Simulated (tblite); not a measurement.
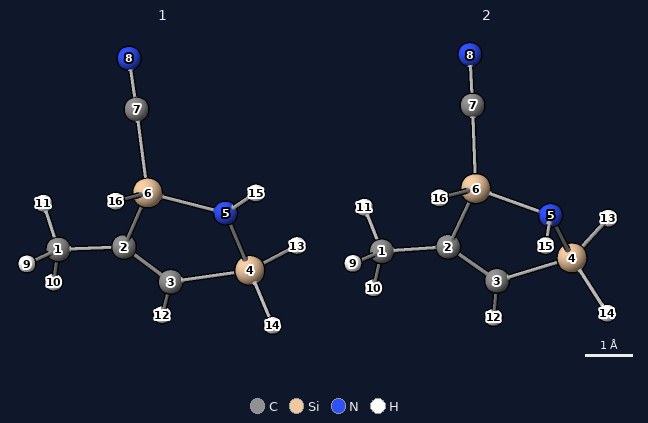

Two geometries of C₄H₈N₂Si₂, drawn at one scale. One is the start of a relaxation, the other its converged end. The picture is a ball-and-stick view, seen at a tilt.

Computed with GFN2-xTB geometry optimisation, gas phase in tblite. 

Which one is relaxed?

Structure 1 is the relaxed one. H15 moves most after the best rigid fit: 1.39 Å. By element the largest moves are H 1.39 Å, N 0.50 Å, C 0.37 Å, Si 0.27 Å. Near-neighbour distances that change, for instance: C3–Si4 1.833 → 1.878 Å, Si4–N5 1.720 → 1.745 Å, C1–C2 1.471 → 1.494 Å, C2–C3 1.357 → 1.336 Å. Bond angles that change, for instance: Si6–N5–H15 106.2° → 121.6°, Si4–N5–H15 107.8° → 121.1°, Si4–N5–Si6 104.3° → 117.2°. After 95 geometry steps the energy has fallen by 60.0 kJ/mol.

Timing: the GFN2-xTB geometry optimisation behind this (16 atoms in its input) took 0.84 s of wall time on one thread of Arm Neoverse V1, with a peak memory of 0.17 GiB. The host was shared with other jobs.
